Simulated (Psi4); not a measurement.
# B3LYP/6-31G(d) (spherical functions) run of C3H4O2 (methylglyoxal)

What is the vertical singlet–triplet gap of C3H4O2 (methylglyoxal) at B3LYP/6-31G* (spherical functions)? 

The results are computed with Psi4 1.11.

1 further run of the same task is left out (it didn't finish). Runs told in other sessions of the task aren't counted.

## (1) The structure to begin with

C3H4O2: 9 atoms, total charge 0, spin state singlet. As SMILES, `CC(=O)C=O`. The shape is that of a PBE0-D4/def2-TZVP optimisation. This is one conformer, not always the lowest.

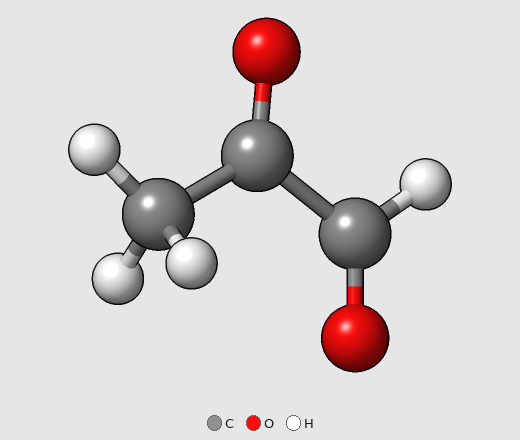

The structure, seen from a chosen angle (carbon grey, oxygen red, hydrogen white).

## (2) The energy at B3LYP/6-31G(d) (spherical functions)

job.inp

```
memory 2200 mb

molecule {
  0 1
  C
  C 1 1.491446
  O 2 1.20463 1 125.32286
  C 2 1.529641 3 117.4754 1 -179.94701
  O 4 1.197383 2 123.30322 3 -179.95449
  H 1 1.093082 2 109.80094 3 122.89595
  H 1 1.08773 6 110.63692 2 121.75011
  H 1 1.093327 7 110.50493 6 -117.13839
  H 4 1.108662 5 123.48205 2 -179.99386
  units angstrom
  symmetry c1
}

set {
  basis 6-31G*
  puream true
  e_convergence 1e-09
  d_convergence 1e-08
  scf_type pk
  dft_radial_points 99
  dft_spherical_points 590
}

e_tot, wfn = energy('b3lyp', return_wfn=True)
oeprop(wfn, 'MAYER_INDICES', 'WIBERG_LOWDIN_INDICES', 'LOWDIN_CHARGES')
print_variables()
```

On the command line:

```sh
$ psi4 -n 1 job.inp job.out
```

job.out:

```text
[...]
  Running in c1 symmetry.
[...]
  Nuclear repulsion =  160.594018218054231
[...]
  Multiplicity = 1
[...]
  Nalpha       = 19
  Nbeta        = 19
[...]
    Number of basis functions: 78
[...]
   @RKS iter   1:  -266.88201118677654   -3.78082e-01   9.88541e-03 ADIIS/DIIS
[...]
   @RKS iter  12:  -267.14240497337170   -6.82121e-13   2.98625e-09 DIIS
[...]
    Orbital Energies [Eh]
    ---------------------
    Doubly Occupied:
       1A    -19.179926     2A    -19.167987     3A    -10.291088
       4A    -10.289214     5A    -10.194112     6A     -1.086579
       7A     -1.069536     8A     -0.770820     9A     -0.676443
      10A     -0.554059    11A     -0.496230    12A     -0.477863
      13A     -0.469826    14A     -0.439696    15A     -0.413503
      16A     -0.412270    17A     -0.377469    18A     -0.319852
      19A     -0.254264
[...]
  @RKS Final Energy:  -267.14240497337170
   => Energetics <=
    Nuclear Repulsion Energy =            160.5940182180542308
    One-Electron Energy =                -681.2849496231184503
    Two-Electron Energy =                 281.8064124308045280
    DFT Exchange-Correlation Energy =     -28.2578859991120019
    Empirical Dispersion Energy =           0.0000000000000000
    VV10 Nonlocal Energy =                  0.0000000000000000
    Total Energy =                       -267.1424049733716970
[...]
 Multipole Moments:
 ------------------------------------------------------------------------------------
     Multipole            Electronic (a.u.)      Nuclear  (a.u.)        Total (a.u.)
 ------------------------------------------------------------------------------------
 L = 1.  Multiply by 2.5417464519 to convert [e a0] to [Debye]
 Dipole X            :         -0.0030323            0.0050797            0.0020474
 Dipole Y            :          0.8118309           -0.8358429           -0.0240121
 Dipole Z            :          3.1398572           -3.5189654           -0.3791081
 Magnitude           :                                                    0.3798733
[...]
```

Wall time 12 s (1 thread of AMD EPYC 9R45 (Zen 5), shared host); peak memory 1.3 GiB.

## (3) The triplet at the same level

c3h4o2.in

```
memory 2200 MB

molecule molecule1 {
  0 3
  C
  C 1 1.491446
  O 2 1.20463 1 125.32286
  C 2 1.529641 3 117.4754 1 -179.94701
  O 4 1.197383 2 123.30322 3 -179.95449
  H 1 1.093082 2 109.80094 3 122.89595
  H 1 1.08773 6 110.63692 2 121.75011
  H 1 1.093327 7 110.50493 6 -117.13839
  H 4 1.108662 5 123.48205 2 -179.99386
  symmetry c1
}

set {
  basis                6-31G*
  reference            uks
  puream               true
  e_convergence        1e-09
  d_convergence        1e-08
  scf_type             pk
  dft_radial_points    99
  dft_spherical_points 590
  maxiter              100
}

E, wfn = energy('b3lyp', return_wfn=True)
oeprop(wfn, 'MAYER_INDICES', 'WIBERG_LOWDIN_INDICES', 'QUADRUPOLE')
```

On the command line:

```sh
$ psi4 -n 1 c3h4o2.in c3h4o2.out
```

c3h4o2.out:

```text
[...]
  Running in c1 symmetry.
[...]
  Nuclear repulsion =  160.594018218054231
[...]
  Multiplicity = 3
[...]
  Nalpha       = 20
  Nbeta        = 18
[...]
    Number of basis functions: 78
[...]
   @UKS iter   1:  -266.83931151326368   -3.35382e-01   8.83215e-03 ADIIS/DIIS
[...]
   @UKS iter  17:  -267.06225274806241   -9.66338e-13   7.03807e-09 DIIS
[...]
   @S^2 Observed:                2.009233449E+00
[...]
    Orbital Energies [Eh]
    ---------------------
    Alpha Occupied:
       1A    -19.193732     2A    -19.190415     3A    -10.282974
       4A    -10.269637     5A    -10.207570     6A     -1.104152
       7A     -1.090931     8A     -0.779815     9A     -0.687266
      10A     -0.562594    11A     -0.512027    12A     -0.493115
      13A     -0.481150    14A     -0.454865    15A     -0.426962
      16A     -0.422173    17A     -0.400680    18A     -0.356014
      19A     -0.288812    20A     -0.173191
    Alpha Virtual:
      21A      0.013317    22A      0.105714    23A      0.118648
      24A      0.149301    25A      0.161795    26A      0.215406
[...]
  @UKS Final Energy:  -267.06225274806241
   => Energetics <=
    Nuclear Repulsion Energy =            160.5940182180542308
    One-Electron Energy =                -681.1504227962166169
    Two-Electron Energy =                 281.7385120703885946
    DFT Exchange-Correlation Energy =     -28.2443602402885539
    Empirical Dispersion Energy =           0.0000000000000000
    VV10 Nonlocal Energy =                  0.0000000000000000
    Total Energy =                       -267.0622527480623489
  UHF NO Occupations:
  HONO-2 :   18  A 1.9981215
  HONO-1 :   19  A 1.0000000
[...]
 Multipole Moments:
 ------------------------------------------------------------------------------------
     Multipole            Electronic (a.u.)      Nuclear  (a.u.)        Total (a.u.)
 ------------------------------------------------------------------------------------
 L = 1.  Multiply by 2.5417464519 to convert [e a0] to [Debye]
 Dipole X            :         -0.0032120            0.0050797            0.0018677
 Dipole Y            :          0.7171859           -0.8358429           -0.1186571
 Dipole Z            :          3.1617199           -3.5189654           -0.3572455
 Magnitude           :                                                    0.3764404
 L = 2.  Multiply by 1.3450342976 to convert [e a0^2] to [Debye ang]
 Quadrupole XX       :        -26.4601784            5.4472454          -21.0129330
 Quadrupole XY       :         -0.0529877            0.0526420           -0.0003457
[...]
```

It took 26 s on 1 thread of AMD EPYC 9R45 (Zen 5), shared host; peak memory 1.3 GiB.

## (4) Results

Level: B3LYP/6-31G* (spherical functions).

| quantity | value |
| --- | --- |
| singlet: total energy | -267.14240 Eh |
| singlet: dipole moment | 0.97 D |
| singlet: HOMO energy | -6.92 eV |
| singlet: LUMO energy | -2.60 eV |
| singlet: HOMO–LUMO gap | 4.32 eV |
| triplet: total energy | -267.06225 Eh |
| triplet: dipole moment | 0.96 D |
| triplet: HOMO energy (highest over α and β) | -4.71 eV |
| triplet: ⟨S²⟩ | 2.009 |
| vertical energy of the triplet above the singlet | 2.181 eV |

**Reading.** At this shape the triplet lies 2.18 eV (50 kcal/mol) above the singlet.
